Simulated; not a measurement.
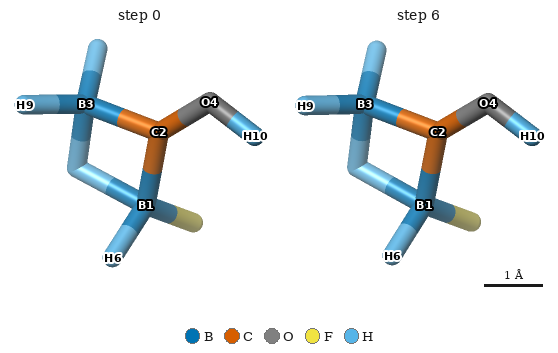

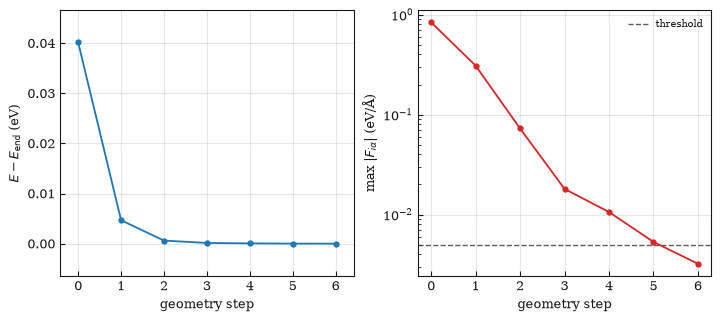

First and last geometry of a relaxation of CH$_{5}$B$_{2}$FO, with the history of the run. The picture is a stick view, seen at a tilt.

The start comes from PBE-D4/def2-SVP.

Method: RKS PBE0-D4/def2-TZVP. (force threshold 0.005 eV/Å; at most 150 steps)

> Read the history and describe the run.

It converged. After 6 geometry steps the energy has fallen by 0.040 eV. Largest force component: 0.84 eV/Å at the start, 0.0032 eV/Å at the end. The atom that moves furthest after the best rigid fit is an H atom (0.040 Å). By element the largest moves are H 0.040 Å, O 0.024 Å, F 0.021 Å, B 0.016 Å, C 0.010 Å. Some distances before and after: B–H 1.471 → 1.444 Å, B–H 1.224 → 1.201 Å, C–O 1.295 → 1.279 Å, H–O 0.986 → 0.971 Å. The run took 26 s on 2 threads of Arm Neoverse V2 (shared host).
